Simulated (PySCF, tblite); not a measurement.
# C₆H₁₄AlN₃: geometry, infrared bands and NMR shifts

Aim: predict the infrared bands and NMR shifts of C₆H₁₄AlN₃ (`C1CC[N]([Al]2[NH]CC[NH]2)C1`).

Computed with tblite 0.8.0 and PySCF 2.14.0, with density-fitted response routines of our own, on a single molecule in the gas phase. Atoms are numbered from 0 throughout.

## (1) The molecule as given

24 atoms, charge 0, multiplicity 1; geometry from: force field or distance geometry start.

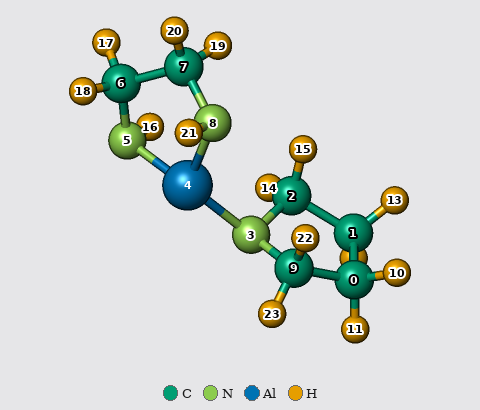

As it starts; carbon teal, nitrogen green, aluminium blue, hydrogen amber, atoms numbered.

## (2) Geometry optimisation with GFN2-xTB

Job settings and geometry (Å):

```
{"job": {"kind": "relax", "xc": "GFN2-xTB", "basis": "xTB"}, "charge": 0, "multiplicity": 1}
C     -3.110100     0.471200     0.165500
C     -2.572900     0.106600     1.524500
C     -1.128700    -0.352600     1.285100
N     -1.052300    -0.680200    -0.145200
Al     0.749600    -0.585000    -0.821500
N      2.072800    -1.690200    -0.118700
C      3.226100    -0.771600    -0.164900
C      2.807800     0.717500     0.015000
N      1.647000     1.055900    -0.818800
C     -1.983200     0.218400    -0.803500
H     -3.438200     1.537900     0.134800
H     -3.992000    -0.175900    -0.082700
H     -3.165900    -0.730200     1.981300
H     -2.588700     0.970300     2.225000
H     -0.891900    -1.228200     1.903900
H     -0.448100     0.486400     1.553200
H      1.820300    -1.834900     0.889700
H      3.954100    -1.051400     0.632900
H      3.745200    -0.891900    -1.131700
H      2.556100     0.902000     1.085200
H      3.655300     1.380500    -0.240100
H      1.972000     1.218300    -1.798100
H     -1.482800     1.198500    -1.038300
H     -2.363200    -0.251700    -1.745000
```

The run is started by

```sh
OMP_NUM_THREADS=1 python probes_run.py task.json out
```

The driver reads the jobs from task.json and runs them one after another.

The program printed:

```text
step      E/eV     max force
  0    -811.47547    1.832
  1    -811.68144    1.460
  2    -811.77629    0.989
  3    -811.85100    0.769
  4    -811.89063    0.553
  5    -811.91300    0.439
  6    -811.93405    0.426
  7    -811.96171    0.482
  8    -811.98138    0.491
  9    -812.00064    0.400
 10    -812.02411    0.374
 11    -812.05238    0.465
 12    -812.07793    0.444
 13    -812.09531    0.264
 14    -812.10620    0.289
 15    -812.11769    0.284
 16    -812.12394    0.744
 17    -812.13836    0.248
 18    -812.14538    0.167
 19    -812.15614    0.315
 20    -812.16395    0.284
 21    -812.17892    0.402
 22    -812.19198    0.441
 23    -812.20016    0.663
 24    -812.21410    0.205
 25    -812.22799    0.220
 26    -812.24032    0.235
 27    -812.25305    0.202
 28    -812.26179    0.231
 29    -812.26860    0.311
 30    -812.27586    0.247
 31    -812.28343    0.212
 32    -812.29604    0.174
 33    -812.30110    0.180
 34    -812.30812    0.209
 35    -812.31383    0.193
 36    -812.32073    0.149
 37    -812.32579    0.148
 38    -812.32957    0.147
 39    -812.33304    0.137
 40    -812.33770    0.140
 41    -812.34363    0.176
 42    -812.35020    0.194
 43    -812.35678    0.212
 44    -812.36356    0.200
 45    -812.37016    0.185
 46    -812.37663    0.236
 47    -812.38259    0.205
 48    -812.38867    0.171
 49    -812.39469    0.173
 50    -812.40282    0.205
 51    -812.41005    0.158
 52    -812.41538    0.178
 53    -812.41931    0.165
 54    -812.42333    0.159
 55    -812.43213    0.196
 56    -812.43765    0.208
 57    -812.44498    0.207
 58    -812.45324    0.151
 59    -812.45947    0.160
 60    -812.46518    0.166
 61    -812.47061    0.197
 62    -812.47810    0.192
 63    -812.48686    0.186
 64    -812.49363    0.361
 65    -812.49811    0.173
 66    -812.50253    0.117
 67    -812.50921    0.150
 68    -812.51428    0.165
 69    -812.52072    0.165
 70    -812.52470    0.187
 71    -812.53009    0.145
 72    -812.53559    0.135
 73    -812.54014    0.151
 74    -812.54516    0.141
 75    -812.55268    0.157
 76    -812.56134    0.178
 77    -812.56845    0.249
 78    -812.57242    0.173
 79    -812.57590    0.259
 80    -812.58291    0.149
 81    -812.59079    0.160
 82    -812.59848    0.197
 83    -812.60399    0.223
 84    -812.60900    0.161
 85    -812.61376    0.132
 86    -812.61805    0.117
 87    -812.62031    0.130
 88    -812.62165    0.134
 89    -812.62342    0.071
 90    -812.62461    0.073
 91    -812.62561    0.079
 92    -812.62681    0.097
 93    -812.62823    0.111
 94    -812.62961    0.100
 95    -812.63099    0.084
 96    -812.63251    0.079
 97    -812.63450    0.116
 98    -812.63675    0.126
 99    -812.63873    0.106
100    -812.64009    0.074
101    -812.64117    0.064
102    -812.64197    0.087
103    -812.64283    0.075
104    -812.64337    0.073
105    -812.64405    0.055
106    -812.64470    0.059
107    -812.64533    0.059
108    -812.64597    0.059
109    -812.64665    0.072
110    -812.64724    0.079
111    -812.64771    0.049
112    -812.64807    0.049
113    -812.64840    0.044
114    -812.64879    0.050
115    -812.64918    0.052
116    -812.64946    0.032
117    -812.64965    0.024
118    -812.64978    0.025
119    -812.64989    0.031
120    -812.65001    0.024
121    -812.65014    0.025
122    -812.65025    0.020
123    -812.65033    0.019
124    -812.65041    0.021
125    -812.65054    0.031
126    -812.65073    0.044
127    -812.65103    0.053
128    -812.65144    0.054
129    -812.65194    0.061
130    -812.65254    0.056
131    -812.65320    0.063
132    -812.65382    0.064
133    -812.65444    0.068
134    -812.65503    0.074
135    -812.65555    0.050
136    -812.65600    0.050
137    -812.65639    0.043
138    -812.65671    0.063
139    -812.65701    0.058
140    -812.65732    0.046
141    -812.65781    0.046
142    -812.65818    0.052
143    -812.65880    0.049
144    -812.65923    0.041
145    -812.65959    0.035
146    -812.66000    0.036
147    -812.66038    0.041
148    -812.66079    0.045
149    -812.66121    0.046
150    -812.66185    0.057
151    -812.66251    0.056
152    -812.66344    0.058
153    -812.66428    0.063
154    -812.66520    0.082
155    -812.66623    0.056
156    -812.66661    0.179
157    -812.66806    0.062
158    -812.66877    0.048
159    -812.66966    0.049
160    -812.66998    0.056
161    -812.67040    0.045
162    -812.67073    0.037
163    -812.67089    0.037
164    -812.67111    0.041
165    -812.67135    0.035
166    -812.67151    0.028
167    -812.67167    0.023
168    -812.67181    0.031
169    -812.67195    0.025
170    -812.67208    0.020
171    -812.67219    0.018
172    -812.67227    0.019
173    -812.67237    0.022
174    -812.67247    0.022
175    -812.67255    0.018
176    -812.67264    0.026
177    -812.67274    0.024
178    -812.67295    0.039
179    -812.67332    0.051
180    -812.67397    0.063
181    -812.67496    0.058
182    -812.67633    0.103
183    -812.67744    0.109
184    -812.67981    0.129
185    -812.68203    0.124
186    -812.68715    0.190
187    -812.69034    0.216
188    -812.69152    0.323
189    -812.69486    0.159
190    -812.69118    0.394
191    -812.69681    0.108
192    -812.69718    0.211
193    -812.69926    0.102
194    -812.70068    0.099
195    -812.70251    0.214
196    -812.70468    0.112
197    -812.70675    0.068
198    -812.70842    0.072
199    -812.70884    0.247
200    -812.70961    0.132
201    -812.71115    0.158
202    -812.71197    0.072
203    -812.71278    0.097
204    -812.71392    0.061
205    -812.71541    0.073
206    -812.71618    0.053
207    -812.71699    0.046
208    -812.71740    0.059
209    -812.71765    0.089
210    -812.71793    0.079
211    -812.71819    0.032
212    -812.71845    0.034
213    -812.71903    0.062
214    -812.71934    0.036
215    -812.71973    0.045
216    -812.72010    0.046
217    -812.72031    0.028
218    -812.72044    0.024
219    -812.72057    0.023
220    -812.72074    0.032
221    -812.72096    0.028
222    -812.72118    0.032
223    -812.72144    0.031
224    -812.72175    0.035
225    -812.72208    0.035
226    -812.72237    0.033
227    -812.72265    0.040
228    -812.72295    0.041
229    -812.72330    0.047
230    -812.72366    0.044
231    -812.72402    0.058
232    -812.72431    0.044
233    -812.72474    0.038
234    -812.72518    0.046
235    -812.72574    0.048
236    -812.72613    0.054
237    -812.72652    0.049
238    -812.72688    0.033
239    -812.72707    0.028
240    -812.72725    0.031
241    -812.72747    0.027
242    -812.72770    0.029
243    -812.72792    0.031
244    -812.72813    0.029
245    -812.72836    0.037
246    -812.72861    0.029
247    -812.72891    0.038
248    -812.72923    0.041
249    -812.72951    0.033
250    -812.72968    0.029
251    -812.72979    0.024
252    -812.72988    0.018
253    -812.72995    0.015
254    -812.72999    0.010
255    -812.73001    0.011
256    -812.73004    0.013
257    -812.73007    0.013
258    -812.73011    0.011
259    -812.73013    0.010
260    -812.73016    0.010
261    -812.73019    0.011
262    -812.73022    0.013
263    -812.73025    0.013
264    -812.73029    0.014
265    -812.73032    0.014
266    -812.73036    0.014
267    -812.73040    0.016
268    -812.73045    0.019
269    -812.73049    0.019
270    -812.73055    0.016
271    -812.73062    0.016
272    -812.73070    0.019
273    -812.73079    0.020
274    -812.73089    0.022
275    -812.73101    0.021
276    -812.73114    0.022
277    -812.73124    0.022
278    -812.73132    0.019
279    -812.73139    0.017
280    -812.73146    0.018
281    -812.73152    0.017
282    -812.73155    0.013
283    -812.73157    0.010
284    -812.73160    0.009
```

Step by step: (not every step is listed)

| step | energy from step 0 (eV) | largest force (eV/Å) |
| --- | --- | --- |
| 0 | 0.0000 | 1.8322 |
| 1 | -0.2060 | 1.4600 |
| 2 | -0.3008 | 0.9888 |
| 3 | -0.3755 | 0.7691 |
| 4 | -0.4152 | 0.5533 |
| 5 | -0.4375 | 0.4386 |
| 6 | -0.4586 | 0.4262 |
| 7 | -0.4862 | 0.4821 |
| 8 | -0.5059 | 0.4913 |
| 35 | -0.8384 | 0.1931 |
| 62 | -1.0026 | 0.1920 |
| 89 | -1.1480 | 0.0708 |
| 116 | -1.1740 | 0.0317 |
| 143 | -1.1833 | 0.0492 |
| 170 | -1.1966 | 0.0195 |
| 197 | -1.2313 | 0.0677 |
| 224 | -1.2463 | 0.0351 |
| 251 | -1.2543 | 0.0240 |
| 278 | -1.2559 | 0.0190 |
| 279 | -1.2559 | 0.0174 |
| 280 | -1.2560 | 0.0177 |
| 281 | -1.2561 | 0.0167 |
| 282 | -1.2561 | 0.0133 |
| 283 | -1.2561 | 0.0104 |
| 284 | -1.2561 | 0.0095 |

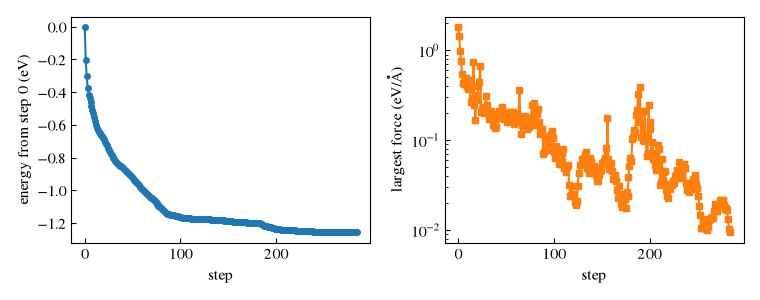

Energy and largest force along the relaxation.

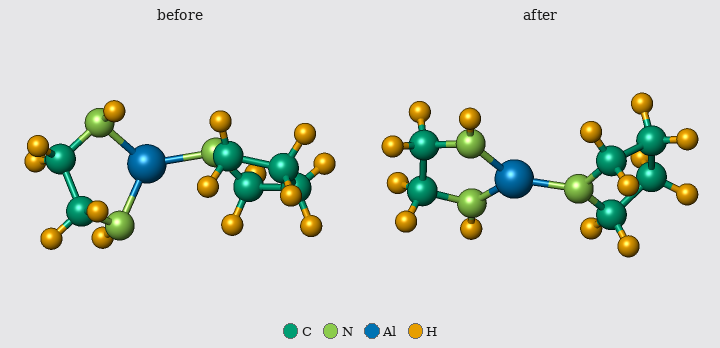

The geometry before (left) and after (right).

Close pairs (by a distance rule), those that changed most:

| bond | before (Å) | after (Å) | change (Å) |
| --- | --- | --- | --- |
| N3–Al4 | 1.927 | 1.782 | -0.145 |
| Al4–N8 | 1.870 | 1.781 | -0.089 |
| Al4–N5 | 1.862 | 1.780 | -0.082 |
| N5–H16 | 1.050 | 1.009 | -0.041 |
| N8–H21 | 1.045 | 1.009 | -0.036 |
| C0–C1 | 1.506 | 1.541 | +0.034 |
| C1–H12 | 1.123 | 1.089 | -0.033 |
| C0–H11 | 1.122 | 1.089 | -0.032 |

The end geometry stands in the next job.

## (3) Infrared spectrum with GFN2-xTB

Job settings and geometry (Å):

```
{"job": {"kind": "ir", "xc": "GFN2-xTB", "basis": "xTB"}, "charge": 0, "multiplicity": 1}
C     -3.005765     0.242294    -0.233500
C     -2.864597    -0.555935     1.076603
C     -1.596209     0.019527     1.732952
N     -0.828329     0.568199     0.633669
Al     0.834896     0.122852     0.173841
N      2.098750    -0.795639     1.027235
C      3.215610    -0.970609     0.103661
C      3.183107     0.122772    -0.983462
N      1.803382     0.503306    -1.271538
C     -1.811592     1.213854    -0.211874
H     -3.953290     0.775940    -0.289291
H     -2.934255    -0.422142    -1.093742
H     -2.729649    -1.616310     0.865987
H     -3.733698    -0.441655     1.722698
H     -1.014820    -0.728687     2.274315
H     -1.876438     0.819516     2.434846
H      2.203271    -1.359557     1.857208
H      4.174998    -0.911621     0.632770
H      3.167083    -1.953095    -0.385635
H      3.764483     0.986374    -0.632293
H      3.677756    -0.263615    -1.883535
H      1.736926     1.083191    -2.094515
H     -2.124536     2.170355     0.233847
H     -1.398818     1.410449    -1.202716
```

The program printed:

```text
mode    cm-1     km/mol
  1      35.2      0.06
  2      48.6      0.15
  3      50.5      0.37
  4      80.6      0.09
  5      92.6      0.13
  6     147.2      0.68
  7     198.3     14.00
  8     249.7     31.50
  9     251.5      7.09
 10     340.0     14.30
 11     348.1     13.87
 12     374.5    152.27
 13     492.4     60.52
 14     539.3      0.58
 15     634.2      0.08
 16     668.4      1.66
 17     785.0    120.19
 18     794.3     45.22
 19     856.2     21.73
 20     871.3      9.04
 21     871.7      7.55
 22     908.6      1.92
 23     950.9     13.09
 24     975.8     22.60
 25     985.3      0.48
 26    1048.3     70.97
 27    1059.3     10.12
 28    1060.9     39.14
 29    1089.4      0.06
 30    1095.8     23.59
 31    1114.3    183.20
 32    1147.0     35.81
 33    1155.3      0.61
 34    1172.8      3.60
 35    1173.6      3.12
 36    1201.2      0.71
 37    1215.4      2.74
 38    1222.9      9.92
 39    1248.7      8.87
 40    1254.6     59.58
 41    1287.4      3.83
 42    1296.8     12.83
 43    1305.7      0.81
 44    1309.0     33.92
 45    1345.9      7.27
 46    1369.9      0.07
 47    1470.5      0.32
 48    1480.2      0.26
 49    1483.4      0.27
 50    1494.0      0.72
 51    1500.9      0.16
 52    1504.6     11.54
 53    2840.0      2.15
 54    2843.2     22.56
 55    2847.2    164.01
 56    2858.1    173.63
 57    2892.6     30.47
 58    2901.4    203.56
 59    2964.3     27.49
 60    2965.2     46.50
 61    2987.0      1.86
 62    3003.7     43.86
 63    3004.9    101.07
 64    3011.6     53.54
 65    3433.2      0.77
 66    3436.2      4.74
```

Which atoms move in the most intense modes:

| cm⁻¹ | km/mol | atoms |
| --- | --- | --- |
| 374 | 152.3 | H21 55 %, H16 35 % |
| 785 | 120.2 | Al4 38 %, N8 22 %, N5 19 % |
| 1048 | 71.0 | N3 25 %, H23 11 %, H14 11 % |
| 1114 | 183.2 | C6 19 %, C7 19 %, N5 16 %, N8 15 % |
| 2847 | 164.0 | H15 63 %, H22 29 % |
| 2858 | 173.6 | H18 43 %, H19 37 % |
| 2901 | 203.6 | H17 43 %, H20 33 %, H18 11 % |
| 3005 | 101.1 | H11 41 %, H13 28 %, H12 14 % |

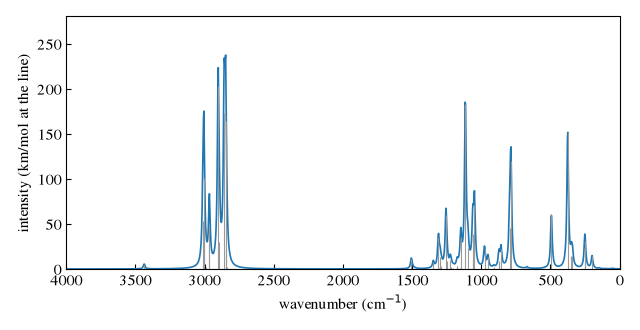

The infrared spectrum from these modes, unscaled. Lines are broadened to a width of 14 cm⁻¹ (Lorentzian).

## (4) Nuclear shieldings: PBE0/pcSseg-1

The job, as its differences from that of step 3:

```diff
@@ -1,2 +1,2 @@
-{"job": {"kind": "ir", "xc": "GFN2-xTB", "basis": "xTB"}, "charge": 0, "multiplicity": 1}
+{"job": {"kind": "nmr", "xc": "PBE0", "basis": "pcSseg-1"}, "charge": 0, "multiplicity": 1}
 C     -3.005765     0.242294    -0.233500
```

With the program's defaults for keys left out, this is: GIAO PBE0/pcSseg-1 NMR shielding, non-relativistic, gas phase.

The program printed:

```text
coarse grid: 20008 points
cycle   1  E = -643.0127203494  dE =  1.266e+00  |g| = 6.811e-01  |ddm| = 4.456e+00
cycle   2  E = -642.9227916829  dE =  8.993e-02  |g| = 9.459e-01  |ddm| = 1.318e+00
cycle   3  E = -643.1218161599  dE = -1.990e-01  |g| = 6.017e-02  |ddm| = 7.967e-01
cycle   4  E = -643.1224012226  dE = -5.851e-04  |g| = 2.765e-02  |ddm| = 5.759e-02
cycle   5  E = -643.1225604493  dE = -1.592e-04  |g| = 9.511e-03  |ddm| = 2.810e-02
cycle   6  E = -643.1225790907  dE = -1.864e-05  |g| = 2.332e-03  |ddm| = 8.891e-03
cycle   7  E = -643.1225801768  dE = -1.086e-06  |g| = 5.804e-04  |ddm| = 2.147e-03
final grid: 187328 points
cycle   8  E = -643.1769528152  dE = -4.447e-05  |g| = 1.088e-02  |ddm| = 3.133e-02
cycle   9  E = -643.1769331112  dE =  1.970e-05  |g| = 1.435e-02  |ddm| = 2.093e-02
cycle  10  E = -643.1769823178  dE = -4.921e-05  |g| = 9.760e-04  |ddm| = 1.179e-02
cycle  11  E = -643.1769824818  dE = -1.640e-07  |g| = 3.873e-04  |ddm| = 8.945e-04
cycle  12  E = -643.1769825122  dE = -3.040e-08  |g| = 6.818e-05  |ddm| = 3.450e-04
cycle  13  E = -643.1769825128  dE = -6.498e-10  |g| = 4.078e-05  |ddm| = 8.553e-05
cycle  14  E = -643.1769825132  dE = -3.483e-10  |g| = 3.794e-06  |ddm| = 3.021e-05
converged SCF energy = -643.1769825132

GIAO shielding tensors (ppm)
atom      isotropic    diamagn.    paramagn.     s11        s22        s33       span
  0 C      158.572     250.416     -91.844    131.920    165.961    177.836     45.917
  1 C      158.687     250.601     -91.913    131.792    166.474    177.796     46.003
  2 C      133.585     243.195    -109.609     98.689    133.438    168.630     69.941
  3 N      206.350     329.734    -123.385    177.054    191.704    250.291     73.236
  4 Al     421.561     801.833    -380.273    366.350    404.688    493.644    127.294
  5 N      251.701     324.881     -73.181    220.634    248.292    286.175     65.541
  6 C      139.051     238.578     -99.527    125.969    131.175    160.008     34.039
  7 C      138.612     238.003     -99.391    125.290    130.915    159.632     34.342
  8 N      252.047     323.956     -71.909    221.225    247.981    286.935     65.711
  9 C      133.606     243.509    -109.903     98.804    133.577    168.439     69.635
 10 H       30.102      29.133       0.969     25.068     27.451     37.787     12.719
 11 H       30.202      31.135      -0.934     25.436     27.967     37.202     11.765
 12 H       30.178      30.867      -0.689     25.430     27.953     37.150     11.720
 13 H       30.104      28.902       1.203     25.051     27.469     37.793     12.742
 14 H       28.243      31.551      -3.308     22.681     28.531     33.518     10.837
 15 H       28.857      29.720      -0.863     22.263     27.709     36.599     14.336
 16 H       31.468      34.027      -2.558     22.582     29.182     42.641     20.060
 17 H       28.492      25.901       2.591     23.925     26.688     34.862     10.936
 18 H       28.105      27.998       0.107     22.289     26.484     35.542     13.253
 19 H       28.088      26.974       1.114     22.215     26.440     35.609     13.394
 20 H       28.486      26.287       2.199     23.941     26.683     34.835     10.894
 21 H       31.530      34.215      -2.685     22.559     29.362     42.670     20.111
 22 H       28.843      30.067      -1.223     22.303     27.682     36.546     14.243
 23 H       28.247      32.064      -3.818     22.644     28.584     33.512     10.869
```

Wall time 63 s (1 thread of Arm Neoverse V1, shared host); peak memory 1.2 GiB.

Shifts follow as δ = σ(reference) − σ, with reference shieldings (ppm) from runs at the same level and on the same kind of geometry: ¹H TMS 31.72, ¹³C TMS 186.9, ¹⁵N NH3 267.7, ²⁷Al AlH4- 490.0. The references are single molecules in the gas phase, so shifts against H2O, NH3, PH3, H3PO4 or CFCl3 are not on the usual liquid scales and can be off by tens of ppm. Shifts against hydride references such as AlH4− lie on their own scale. Atoms listed in one row are averaged.

| atoms | environment | σ (ppm) | δ (ppm) |
| --- | --- | --- | --- |
| C2, C9 | sp3 CH2 bonded to N | 133.6 | 53.3 |
| C6, C7 | sp3 CH2 bonded to N | 138.8 | 48.1 |
| C0, C1 | sp3 CH2 in a ring | 158.6 | 28.3 |
| H17, H18, H19, H20 | hydrogen on an sp3 CH2 bonded to N | 28.29 | 3.42 |
| H14, H15, H22, H23 | hydrogen on an sp3 CH2 bonded to N | 28.55 | 3.17 |
| H10, H11, H12, H13 | hydrogen on an sp3 CH2 in a ring | 30.15 | 1.57 |
| H16, H21 | hydrogen on a nitrogen bonded to C, Al, in a 5-membered ring | 31.50 | 0.22 |
| N3 | nitrogen bonded to 2 C, Al, in a 5-membered ring | 206.3 | 61.4 |
| N5, N8 | nitrogen bonded to C, Al, H, in a 5-membered ring | 251.9 | 15.9 |
| Al4 | aluminium bonded to 3 N, in a 5-membered ring | 421.6 | 68.4 |

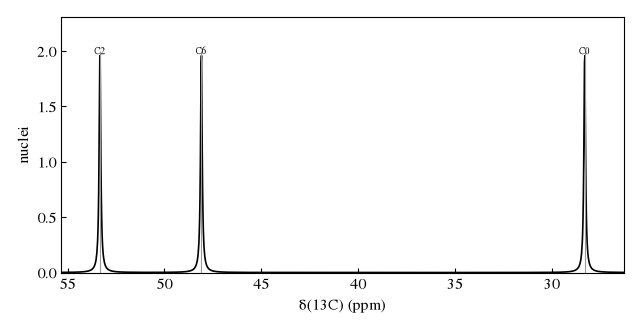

¹³C lines at the computed shifts, without couplings. Lines are broadened to a width of 0.10 ppm (Lorentzian).

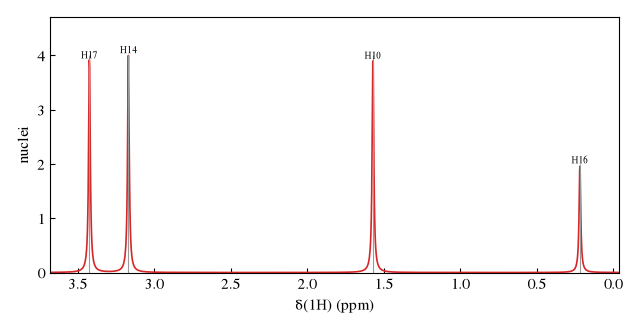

¹H lines at the computed shifts, without couplings. Lines are broadened to a width of 0.01 ppm (Lorentzian).

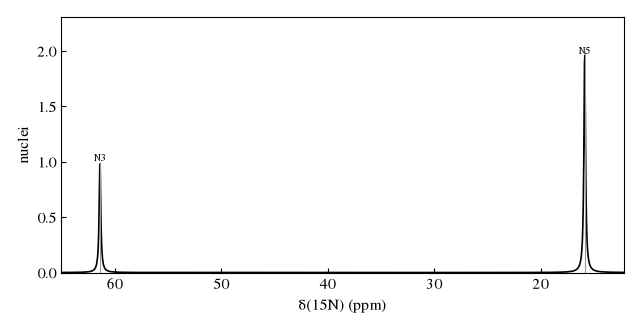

¹⁵N lines at the computed shifts, without couplings. Lines are broadened to a width of 0.18 ppm (Lorentzian).

The run also stored atomic charges by several schemes (e):

| atoms | Mulliken | IAO | Hirshfeld | ESP fit |
| --- | --- | --- | --- | --- |
| C0, C1 | -0.24 | -0.28 | -0.07 | 0.03 |
| C2, C9 | 0.03 | -0.14 | -0.03 | 0.11 |
| N3 | -0.90 | -0.54 | -0.24 | -0.63 |
| Al4 | 1.18 | 1.07 | 0.56 | 1.00 |
| N5, N8 | -0.75 | -0.72 | -0.32 | -0.82 |
| C6, C7 | -0.02 | -0.14 | -0.03 | 0.06 |

ESP fit charges:

C0 0.05; C1 0.00; C2 0.12; N3 -0.63; Al4 1.00; N5 -0.84; C6 0.10; C7 0.01; N8 -0.80; C9 0.10; H10 -0.02; H11 0.00; H12 0.00; H13 -0.01; H14 0.01; H15 0.02; H16 0.35; H17 0.03; H18 0.03; H19 0.04; H20 0.05; H21 0.34; H22 0.02; H23 0.01

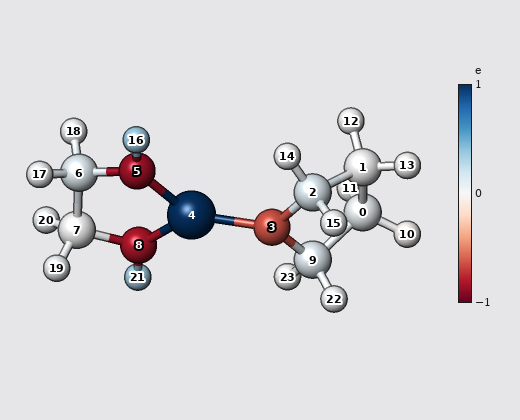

ESP fit charges, as colours on the atoms.

Mayer bond orders: C0–C1 1.04, C1–C2 1.02, C2–N3 0.95, N3–Al4 0.90, Al4–N5 0.92, N5–C6 0.96, C6–C7 1.04, C7–N8 0.96, N3–C9 0.95, C9–C0 1.02, N8–Al4 0.92.

Ring of atoms C0, C1, C2, N3, C9: NICS(0) -7.3, NICS(1) -4.5, NICS(1)zz -6.9 ppm (means of both faces).

Ring of atoms Al4, N5, C6, C7, N8: NICS(0) -6.0, NICS(1) -1.4, NICS(1)zz 0.0 ppm (means of both faces).

## (5) Results

```
                                                               quantity                       value
                              strongest single infrared mode (GFN2-xTB)       2901 cm⁻¹, 204 km/mol
                                           zero-point energy (GFN2-xTB)              126.7 kcal/mol
¹³C shifts against TMS (PBE0/pcSseg-1, means over atoms taken as alike)        53.3, 48.1, 28.3 ppm
 ¹H shifts against TMS (PBE0/pcSseg-1, means over atoms taken as alike)  3.42, 3.17, 1.57, 0.22 ppm
¹⁵N shifts against NH3 (PBE0/pcSseg-1, means over atoms taken as alike)              61.4, 15.9 ppm
                              ²⁷Al shifts against AlH4- (PBE0/pcSseg-1)                    68.4 ppm
```

**Reading.** Relaxing lowered the energy by 1.256 eV in 284 steps; the close pair that moved most is N3–Al4, from 1.927 to 1.782 Å. No mode is imaginary among the 66: a minimum at this level. The strongest single mode, at 2901 cm⁻¹, moves mainly H17 and H20. Unscaled tight-binding wavenumbers are off by several per cent, some by more. Its intensities can rank the bands wrongly. At PBE0/pcSseg-1: The largest span, 127 ppm, is at Al4, where the paramagnetic term is -380 ppm.
